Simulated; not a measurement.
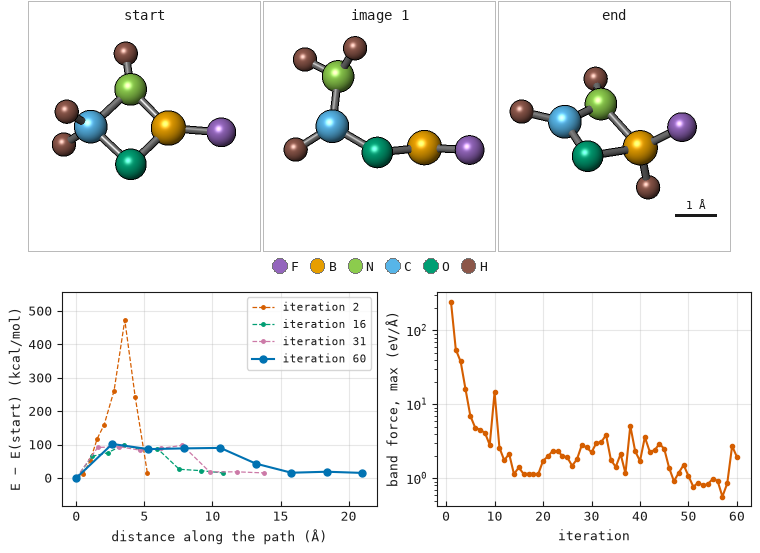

NEB run on CH₃BFNO. Images are numbered from 0 (start) to 8 (end). The plot follows the band through its iterations. A ball-and-stick model, seen at a tilt.

Level of theory: RKS PBE0-D4/def2-SVP. Settings: 7 movable images; climbing image; force threshold 0.05 eV/Å; iteration limit 60; starting path through a guess of the saddle point.

**Did the band converge, and can the barrier be trusted?**

The result isn't final. The band hadn't converged when the run stopped after 60 iterations. The largest component of the band force went from 250 to 1.9 eV/Å. The barrier read from it is provisional: over the last two iterations the highest image moved from 97.5 kcal/mol to 101.6 kcal/mol. The first iteration put the highest image at 1328.9 kcal/mol. Forward barrier 101.6 kcal/mol, backward barrier 86.6 kcal/mol, with image 1 at the top; the reaction energy is +15.0 kcal/mol.

Time and hardware: the PBE0-D4/def2-SVP path search behind this (8 atoms in its input) lasted 14 min of wall time on 2 threads of Intel Xeon Platinum 8259CL (Skylake/Cascade Lake), with a peak memory of 0.19 GiB. The host was shared with other jobs. The program was a development build.
